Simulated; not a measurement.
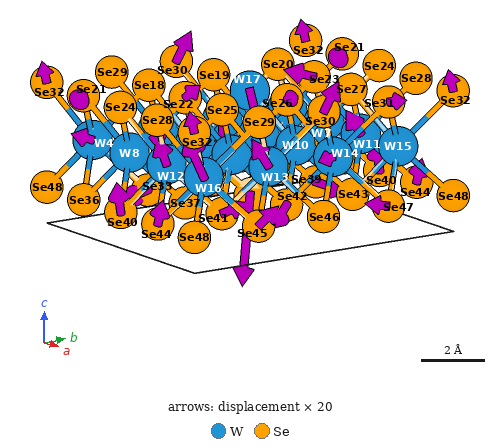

A relaxation of a slab of composition W17Se31. The starting structure is drawn faded, the final one solid; purple arrows show the displacements, magnified 20 times.

Style: ball-and-stick. Shown: the cell of the calculation, outlined in the plane, without the vacuum (origin shifted), slightly off an axis.

All numbers below come from DFT, PBEsol, PAW, plane waves. (plane-wave cutoff 420 eV; k-point mesh 1 × 1 × 1; no spin polarisation; atoms relaxed in a fixed cell; force threshold 0.03 eV/Å; at most 80 steps)

**Which element moves most?**

Selenium: up to 0.16 Å, against 0.09 Å for tungsten.

**What did the optimiser do to the structure, and how much energy did it gain?**

Over 5 accepted moves (6 points after the start) the energy falls by 0.748 eV per cell of the calculation. The largest force component goes from 2.1 to 0.0062 eV/Å. 1 step only repeated the SCF at the same geometry. A Se atom moves most relative to the layer's centre: 0.16 Å along the normal (−c). By element the largest moves are Se 0.16 Å, W 0.09 Å. The cell doesn't change. Near-neighbour distances that change, for instance: Se–W 2.480 → 2.578 Å, Se–W 2.433 → 2.516 Å, Se–W 2.618 → 2.542 Å, Se–W 2.504 → 2.578 Å. Bond angles that change, for instance: W–Se–W 81.6° → 77.7°, Se–W–Se 84.1° → 80.7°, W–Se–W 81.0° → 77.7°. Cost: 10 s on 1 × NVIDIA H100 80GB HBM3 with 4 threads of AMD EPYC 7R13 Processor, peak memory 1.8 GiB.
